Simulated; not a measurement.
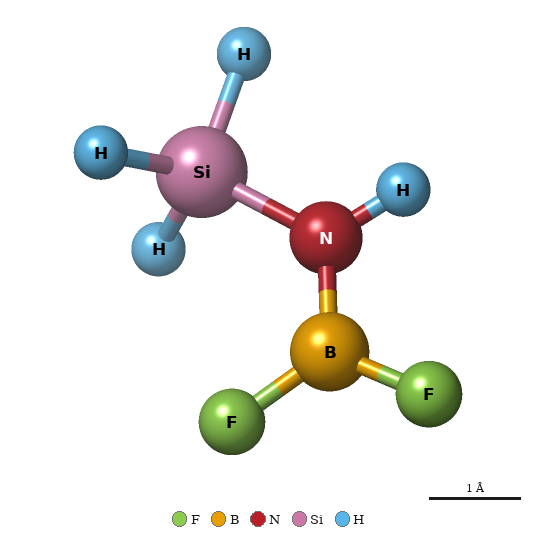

Starting geometry of the run.

The calculation was set up as follows.

```yaml
crystal:
  periodic: [false, false, false]
  atoms:
    - {symbol: F, position_ang: [2.665002, -0.718089, 0.142930]}
    - {symbol: B, position_ang: [1.339313, -0.778213, 0.102778]}
    - {symbol: F, position_ang: [0.778106, -1.981870, 0.176433]}
    - {symbol: N, position_ang: [0.543318, 0.370115, -0.012653]}
    - {symbol: Si, position_ang: [-1.200119, 0.425625, -0.075891]}
    - {symbol: H, position_ang: [1.037082, 1.247948, -0.061247]}
    - {symbol: H, position_ang: [-1.565226, 1.853297, -0.249459]}
    - {symbol: H, position_ang: [-1.711949, -0.369630, -1.218423]}
    - {symbol: H, position_ang: [-1.797029, -0.095482, 1.178433]}
basis:
  gaussian: {orbitals: def2-SVP}
hamiltonian: {xc: {name: PBE}}
md: {timestep: 1 fs, n_steps: 50, ensemble: nvt_nose_hoover, temperature: 1500, initial_velocities: maxwell_boltzmann, seed: 144}
```

Command:

```sh
dft run in.yaml --threads 2 --pin off --events-out ev --progress --plain --max-ram 4352MiB
```

What the program printed (its end):

```
mean field -15526.37430582 eV, -570.5837315845 hartree, gradient 2.3e-5 eV, S^2 0.000000; 1 other end points of the search recorded, 0 dependent functions left out
the calculation of the forces begins
reference -15526.37434127 eV, -570.5837328871 hartree; 24, 24 occupied and 70, 70 virtual orbitals, 1050 factors
md step    50: t =    50.00 fs  T =   837.8 K  F+E_penalty+E_count = -15526.37430582 eV  E_kin = 0.758040 eV  conserved = -15525.69122810 eV  (28 SCF iters)
Total energy: -15526.37434127 eV, -570.5837328871 hartree
Atom 0 at     2.653866    -0.640612    -0.064420 Å, force    -1.549334    -0.012364     0.424394 eV/Å
Atom 1 at     1.300961    -0.790289     0.151663 Å, force     0.583300    -0.167270     0.151662 eV/Å
Atom 2 at     0.826206    -2.048714     0.148995 Å, force     0.279493     0.321561    -0.359521 eV/Å
Atom 3 at     0.398764     0.306294     0.430874 Å, force     5.153997     0.515224     2.062427 eV/Å
Atom 4 at    -1.140480     0.453090    -0.171056 Å, force    -3.611802     1.596494     0.639311 eV/Å
Atom 5 at     0.957680     1.057886     0.985552 Å, force    -1.419089    -1.056732    -1.483465 eV/Å
Atom 6 at    -1.248841     0.834476    -1.586317 Å, force     0.089242     0.183525    -0.672687 eV/Å
Atom 7 at    -1.813910    -0.875925    -0.020227 Å, force    -0.186420     0.007118     0.054257 eV/Å
Atom 8 at    -1.870417     1.670400     0.659565 Å, force     0.660613    -1.387556    -0.816377 eV/Å
Dipole moment:    -0.018249     0.301941     0.128320 e Å
```

The calculation finished and met its thresholds.

The calculation behind this (9 atoms in its input) took 61 s of wall time on 2 threads of Arm Neoverse V2. The host was shared, so the time is rough. The program was a development build.
